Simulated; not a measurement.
Atomic argon (Ar); electrons: [Ne] 3s2 3p6. Computed with the in-house radial solver: non-relativistic Kohn-Sham, r2SCAN, spin-polarised, spherical densities, point nucleus.

```
Z 18
configuration [Ar]
relativity non-relativistic
functional r2scan,r2scan
spin polarised
nucleus point
```

Wanted: the electron density ρ(r) on a logarithmic scale.

The density falls from 3500 electrons/bohr³ at the inner end (r = 0.0028 bohr) to 0.001 at r = 3.72 bohr, a common measure of the size of an atom or ion. At the nucleus d ln ρ/dr is −36 per bohr, near the cusp value −2Z = −36. The steps in the slope mark the shells; the radial density has its minima at 0.14 and 0.80 bohr.

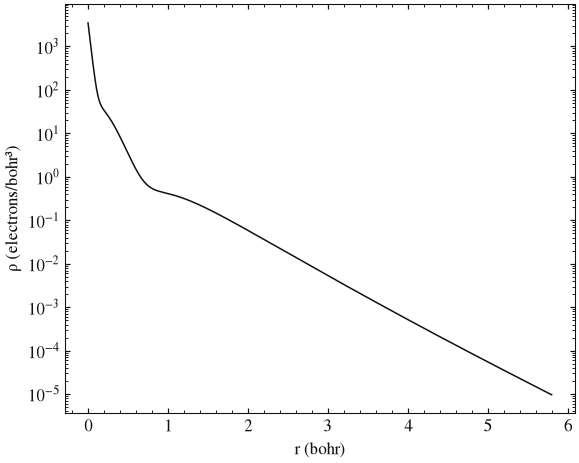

Time and hardware: the run behind this took 0.13 s of wall time on one thread (processor not recorded).
